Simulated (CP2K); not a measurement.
Consider 1,3,4-thiadiazole at its PBE geometry (Å).

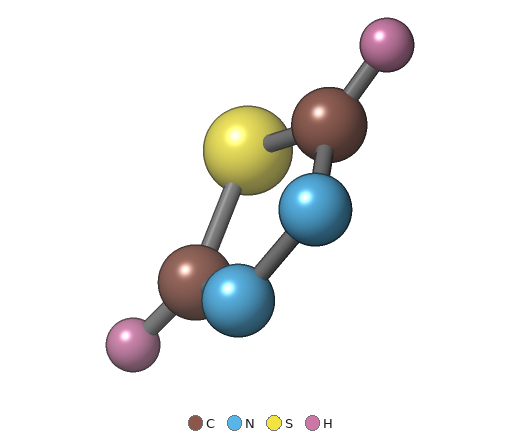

The molecule (carbon brown, nitrogen blue, sulfur yellow, hydrogen pink).

```xyz
7

C     1.1687    0.1710   -0.1267
N     0.7762   -0.9080    0.5101
N    -0.5851   -0.9970    0.5940
C    -1.1874    0.0167    0.0161
S    -0.1186    1.1775   -0.6851
H     2.2149    0.4173   -0.2898
H    -2.2687    0.1225   -0.0185
```

Method: CP2K XAS_TDP, all-electron GAPW, PBEh(45%), aug-cc-pVDZ, TDA, GW2X-corrected core level, ZORA, spin–orbit coupling.

Q: Predict the bright core excitations at the S L₂,₃ edge.

Leading lines: S5 167.58 eV. The leading line of an atom is its first one with 35 % of the strongest within 2.5 eV of its lowest line over the strength cut. Core ionisation energies at this level: S5 172.18/172.28/173.35 eV; the 2p½ level lies 1.12 eV above the 2p3/2 pair.

The first six lines of each atom computed with a strength over 0.0003:

```
              atom  energy (eV)  states  strength, one atom  above the computed threshold
S5 (bonded to 2 C)       167.41       5              0.0004                              
                         167.58       1              0.0020                              
                         167.90       1              0.0019                              
                         168.48       2              0.0003                              
                         168.65       2              0.0016                              
                         169.02       1              0.0041
```

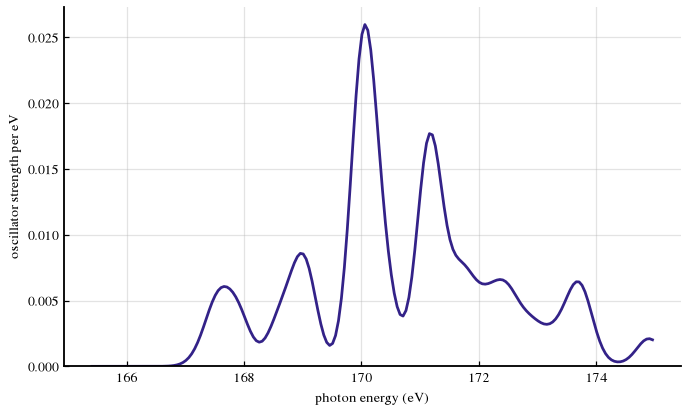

All atoms added, broadened by 0.5 eV.

Lines are vertical, at one geometry, with no vibrational structure. GW2X ionisation energies and lines can be off by 1 to 2 eV either way, and a good line position may hide errors that cancel. Rydberg lines, and the discretised continuum above threshold, depend on the basis and the box.

Measured cost: 17 s on 2 threads of Arm Neoverse V2, shared host (CP2K, core-level spectrum, PBEh(45%), all-electron, C2H2N2S, 7 atoms, basis aug-cc-pVDZ).

[Banner, clock and machine lines of the logs are left out without a mark of their own.]

[Logs are printed without paths, hosts, clocks, repeated set-up lines and the standing remarks that a program may print on its own settings, such as how far it seeks lower states.]

[Hosts, paths, dates, database ids (printed as entryN), source tags and the programs' standing remarks are cut or masked in the printed files.]
